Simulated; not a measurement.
**CH9AsOSi2 (SMILES CO[SiH2][AsH][SiH3]): density, localisation and related maps**

Input

```
crystal:
  periodic: [false, false, false]
  atoms:
    - { symbol: C, position_ang: [2.0747, -1.4565, -0.16] }
    - { symbol: O, position_ang: [1.0334, -0.9303, 0.6233] }
    - { symbol: Si, position_ang: [0.762, 0.7108, 0.1455] }
    - { symbol: As, position_ang: [-1.0653, 1.5501, 1.3027] }
    - { symbol: Si, position_ang: [-2.5381, 0.2051, 0.116] }
    - { symbol: H, position_ang: [1.8024, -1.476, -1.2396] }
    - { symbol: H, position_ang: [2.2513, -2.5062, 0.1522] }
    - { symbol: H, position_ang: [3.0267, -0.9011, -0.0002] }
    - { symbol: H, position_ang: [1.9472, 1.5239, 0.4581] }
    - { symbol: H, position_ang: [0.4894, 0.7765, -1.2989] }
    - { symbol: H, position_ang: [-1.2383, 2.7406, 0.304] }
    - { symbol: H, position_ang: [-2.3594, -1.1947, 0.5292] }
    - { symbol: H, position_ang: [-3.9185, 0.6293, 0.3919] }
    - { symbol: H, position_ang: [-2.2677, 0.3286, -1.3241] }
basis:
  gaussian:
    orbitals: cc-pVDZ
hamiltonian:
  xc: r2scan
output:
  orbitals: {}
  forces: true
```

Command:

```sh
python energy_ch9asosi2.py
```

Not at a stationary point (largest force 1.4 eV/Å).

Computed with an electronic-structure code, SCF r2SCAN, Gaussian basis.

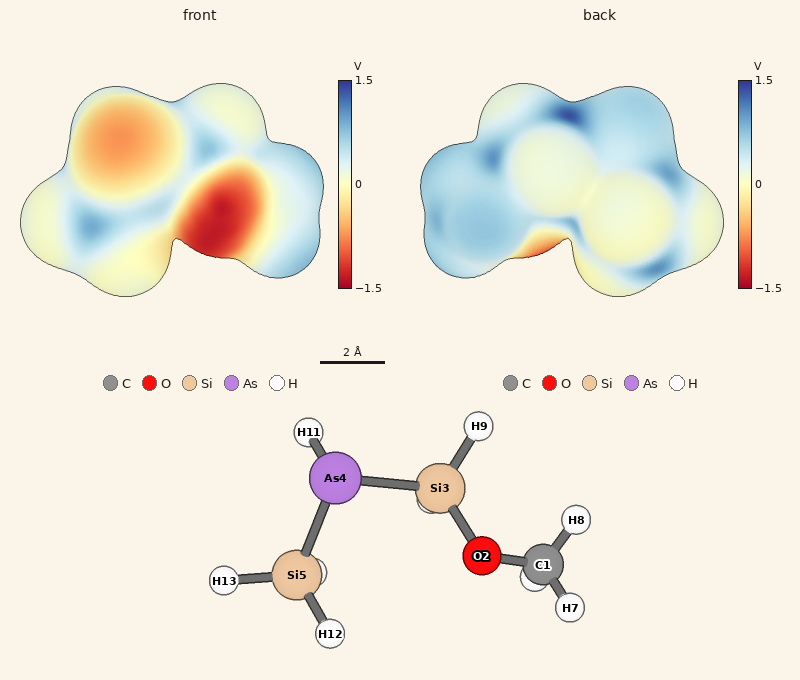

Figure 1. The molecular electrostatic potential painted on the density surface at 0.002 e/bohr³, seen from the front and from behind; the colour scale runs from red (negative) to blue (positive). The bare structure is drawn below in the same view.

Q: Which sites attract a positive test charge, and which a negative one?

A: A positive charge is drawn to the negative regions and a negative charge to the positive ones. The most negative region (about −1.3 V) lies over O2, the most positive (about +1.1 V) over Si3. O2 is a likely acceptor of a hydrogen bond.

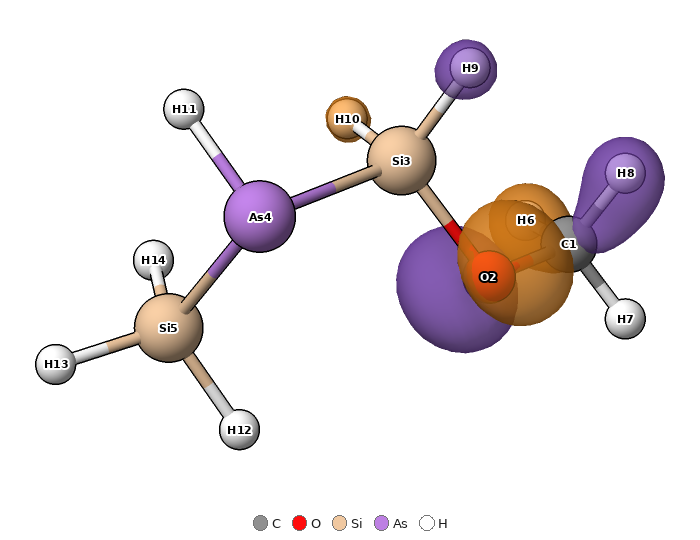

Figure 2. The HOMO−1 at ±0.2 Å⁻³ᐟ² (orange and purple are the two phases), seen at a tilt.

Q: Describe this orbital and give its energy.

A: Its weight (Hirshfeld) is mainly on O2 (about 60 %), C1 (about 10 %) and H8 (about 5 %). Its energy is −6.80 eV.

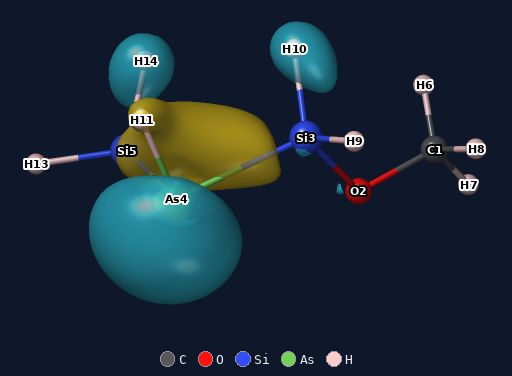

Figure 3. One frontier orbital at ±0.15 Å⁻³ᐟ² (yellow and cyan are the two phases), seen from one side.

Q: Which orbital is it: HOMO or LUMO?

A: The HOMO, at −6.47 eV. It lies mainly on As4 (about 65 %), Si5 (about 10 %) and Si3 (about 10 %).

Cost: the run behind this (14 atoms in its input) took 16 s of wall time on one thread of Arm Neoverse V1. The host was shared, and the program was a development build.
